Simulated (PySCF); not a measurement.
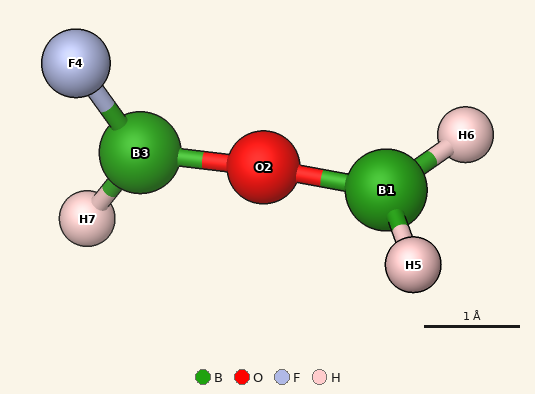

Fig. 1: The input geometry of the first run (ball-and-stick view, seen at a tilt; atoms are numbered from 1 in the order of the input).

# B₂H₃OF: one change and its effect

System: B₂H₃OF.
Method of the first run: GIAO PBE0/STO-3G NMR shielding, non-relativistic, gas phase (PySCF 2.14.0).

The geometry comes from this level: PBE0-D3(BJ)/def2-SVP. Text and figures count atoms from 1; the logs count them from 0 in places.

**Input, the first run**
```
{"job": {"kind": "nmr", "xc": "PBE0", "basis": "STO-3G", "pop": true}, "charge": 0, "multiplicity": 1}
B     -1.243879    -0.519142    -0.036612
O      0.002856    -0.036183     0.008161
B      1.224340     0.500195    -0.008412
F      1.917058     0.546169     1.118433
H     -2.165943     0.236089     0.169253
H     -1.401047    -1.693517    -0.279275
H      1.702078     0.935705    -1.024061
```

The first line tells a small driver script what to run in PySCF; the rest is the geometry in Å.

Command:
```bash
OMP_NUM_THREADS=1 python <driver script> task.json out
```

Hardware: 1 CPU thread, shared host.

**Output (the first run)**
```
coarse grid: 6208 points
cycle   1  E = -223.2888937869  dE =  3.991e-01  |g| = 5.550e-01  |ddm| = 3.171e+00
cycle   2  E = -223.2152994273  dE =  7.359e-02  |g| = 8.210e-01  |ddm| = 1.571e+00
cycle   3  E = -223.3958093538  dE = -1.805e-01  |g| = 8.855e-02  |ddm| = 8.611e-01
cycle   4  E = -223.3980388505  dE = -2.229e-03  |g| = 2.471e-02  |ddm| = 1.338e-01
cycle   5  E = -223.3982128026  dE = -1.740e-04  |g| = 2.569e-03  |ddm| = 3.079e-02
cycle   6  E = -223.3982157449  dE = -2.942e-06  |g| = 4.680e-04  |ddm| = 5.079e-03
final grid: 61344 points
cycle   7  E = -223.3764826991  dE = -1.628e-06  |g| = 6.984e-03  |ddm| = 1.562e-02
cycle   8  E = -223.3764690332  dE =  1.367e-05  |g| = 1.005e-02  |ddm| = 1.845e-02
cycle   9  E = -223.3764964653  dE = -2.743e-05  |g| = 6.883e-04  |ddm| = 1.102e-02
cycle  10  E = -223.3764966185  dE = -1.532e-07  |g| = 1.119e-04  |ddm| = 1.003e-03
cycle  11  E = -223.3764966227  dE = -4.215e-09  |g| = 1.919e-05  |ddm| = 1.625e-04
cycle  12  E = -223.3764966228  dE = -9.652e-11  |g| = 9.863e-07  |ddm| = 2.219e-05
converged SCF energy = -223.3764966228

GIAO shielding tensors (ppm)
atom      isotropic    diamagn.    paramagn.     s11        s22        s33       span
  0 B       87.263     199.413    -112.151     49.763     78.403    133.622     83.859
  1 O      187.600     384.916    -197.316     -9.487    238.940    333.347    342.833
  2 B      110.807     202.450     -91.643     88.927    117.341    126.153     37.226
  3 F      296.775     452.531    -155.756    130.066    204.164    556.096    426.030
  4 H       27.487      30.827      -3.340     27.323     27.468     27.669      0.345
  5 H       27.468      30.761      -3.293     27.291     27.466     27.647      0.356
  6 H       28.151      30.486      -2.334     26.695     27.128     30.631      3.936
```

For the second run the input was changed thus:
```diff
-"basis": "STO-3G"
+"basis": "6-31G"
```

How does the second run compare with the first run?

The total energy of the second run is 1882.6 kcal/mol lower, which measures the change of settings and not a stability. The HOMO goes from −6.30 to −8.84 eV. The LUMO goes from 2.61 to −0.67 eV. The dipole moment goes from 0.37 to 1.12 D. Of all shieldings, the largest change is that of O2, by −119.8 ppm. The number of SCF iterations is the same. The basis functions go from 23 to 42.

**Output (the second run)**
```
coarse grid: 6208 points
cycle   1  E = -226.3049591180  dE =  3.960e-01  |g| = 6.771e-01  |ddm| = 2.374e+00
cycle   2  E = -226.1886610963  dE =  1.163e-01  |g| = 1.057e+00  |ddm| = 1.096e+00
cycle   3  E = -226.3888141331  dE = -2.002e-01  |g| = 7.192e-02  |ddm| = 6.948e-01
cycle   4  E = -226.3895119961  dE = -6.979e-04  |g| = 4.257e-02  |ddm| = 7.622e-02
cycle   5  E = -226.3898157667  dE = -3.038e-04  |g| = 3.194e-03  |ddm| = 2.562e-02
cycle   6  E = -226.3898190043  dE = -3.238e-06  |g| = 7.836e-04  |ddm| = 4.647e-03
final grid: 61344 points
cycle   7  E = -226.3765755187  dE = -6.748e-06  |g| = 6.065e-03  |ddm| = 1.159e-02
cycle   8  E = -226.3765655095  dE =  1.001e-05  |g| = 9.728e-03  |ddm| = 9.234e-03
cycle   9  E = -226.3765829181  dE = -1.741e-05  |g| = 6.043e-04  |ddm| = 5.924e-03
cycle  10  E = -226.3765830160  dE = -9.789e-08  |g| = 2.054e-04  |ddm| = 7.188e-04
cycle  11  E = -226.3765830225  dE = -6.534e-09  |g| = 3.026e-05  |ddm| = 1.384e-04
cycle  12  E = -226.3765830227  dE = -1.701e-10  |g| = 2.578e-06  |ddm| = 2.989e-05
converged SCF energy = -226.3765830227

GIAO shielding tensors (ppm)
atom      isotropic    diamagn.    paramagn.     s11        s22        s33       span
  0 B       72.784     194.730    -121.946     19.069     80.858    118.426     99.357
  1 O       67.795     400.663    -332.869    -17.933     49.561    171.756    189.689
  2 B       95.254     195.727    -100.473     84.567     93.123    108.073     23.505
  3 F      241.373     468.418    -227.045     66.502    263.181    394.435    327.933
  4 H       26.198      29.183      -2.984     25.918     26.166     26.512      0.594
  5 H       26.199      29.139      -2.939     25.888     26.174     26.536      0.649
  6 H       27.266      28.741      -1.475     25.400     26.218     30.179      4.779
```

**The two runs side by side**

| quantity | the first run | the second run |
| --- | --- | --- |
| outcome | converged | converged |
| total energy (hartree) | −223.376497 | −226.376583 |
| HOMO (eV) | −6.30 | −8.84 |
| LUMO (eV) | 2.61 | −0.67 |
| dipole moment (D) | 0.37 | 1.12 |
| shielding of B1 (ppm) | 87.3 | 72.8 |
| shielding of O2 (ppm) | 187.6 | 67.8 |
| shielding of B3 (ppm) | 110.8 | 95.3 |
| shielding of F4 (ppm) | 296.8 | 241.4 |
| shielding of H5 (ppm) | 27.5 | 26.2 |
| shielding of H6 (ppm) | 27.5 | 26.2 |
| shielding of H7 (ppm) | 28.2 | 27.3 |
| SCF iterations | 12 | 12 |
| basis functions | 23 | 42 |
| wall time (shared host) | 1.3 s | 2.1 s |

Hardware for the timed runs behind this: one thread of Arm Neoverse V1. The machines were shared with other jobs.
